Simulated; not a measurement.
The calculation's input:

```
crystal:
  periodic: [false, false, false]
  atoms:
    - {symbol: Cl, position_ang: [-2.550805, -1.363435, 0.556291]}
    - {symbol: C, position_ang: [0.198480, 0.144973, 0.911788]}
    - {symbol: Si, position_ang: [0.304240, 0.125592, -0.975559]}
    - {symbol: F, position_ang: [1.356033, 0.794340, 1.411851]}
    - {symbol: H, position_ang: [-0.684350, 0.676756, 1.266453]}
    - {symbol: H, position_ang: [0.151154, -0.860816, 1.329062]}
    - {symbol: H, position_ang: [0.448316, 1.542694, -1.438065]}
    - {symbol: H, position_ang: [1.585975, -0.550930, -1.352815]}
    - {symbol: H, position_ang: [-0.808944, -0.509174, -1.709106]}
basis:
  gaussian: {orbitals: "def2-TZVPPD.json"}
total_charge: -1
hamiltonian: {xc: pbe0, dispersion: d4}
output: {orbitals: {seedname: orbitals}}
```

Command:

```sh
dft run in.yaml --threads 4 --pin off --events-out ev --progress --plain --max-ram 9574MiB
```

The product side of a reaction path; geometry: PBE0-D4/def2-TZVPD.

The calculation used an electronic-structure code, RKS PBE0-D4/def2-TZVPPD.

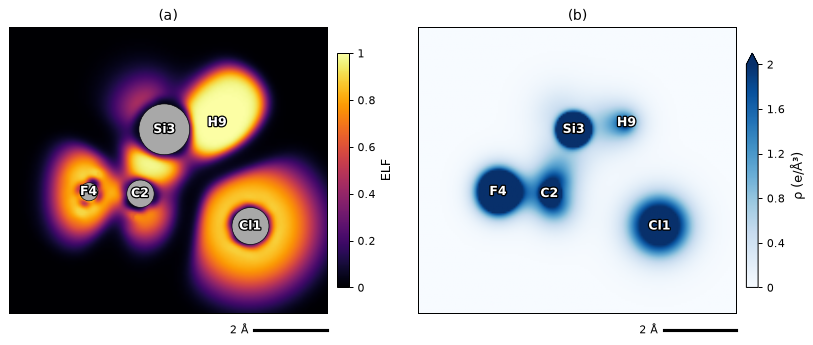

Cl···CH$_{5}$FSi (charge −1). (a) electron localisation function; (b) total electron density on the plane of atoms C2, Si3 and H9. Grey discs cover the atomic cores in the ELF map.

Read the bonding off the picture.

Answer. Atoms in the plane: Cl, C, Si, F and H. C2···Cl1 (3.16 Å): the density falls to about 0.08 e/Å³ on the way; the ELF dips to about 0.05 between them; a weak contact between the two molecules. C–F (1.42 Å): the density is about 1.8 e/Å³ at the midpoint, with its minimum of 1.5 e/Å³ about 0.5 Å from C; the ELF peaks at about 0.80 between the atoms, as expected for a shared but strongly polarised pair. C–Si (1.89 Å): ρ at the midpoint is about 0.97 e/Å³; the ELF peaks at about 1 between the atoms: a covalent bond. Si–H (1.48 Å): ρ at the midpoint is about 0.83 e/Å³; the ELF climbs to about 1 towards the hydrogen, as it does in any bond to H. The ELF also peaks beside F4, away from the bonds: lone-pair regions.

Run time: the PBE0-D4/def2-TZVPPD run behind this (9 atoms in its input) took 5.5 s on 4 threads of Intel Xeon at 2.5 GHz. The host was shared, and the program was a development build.
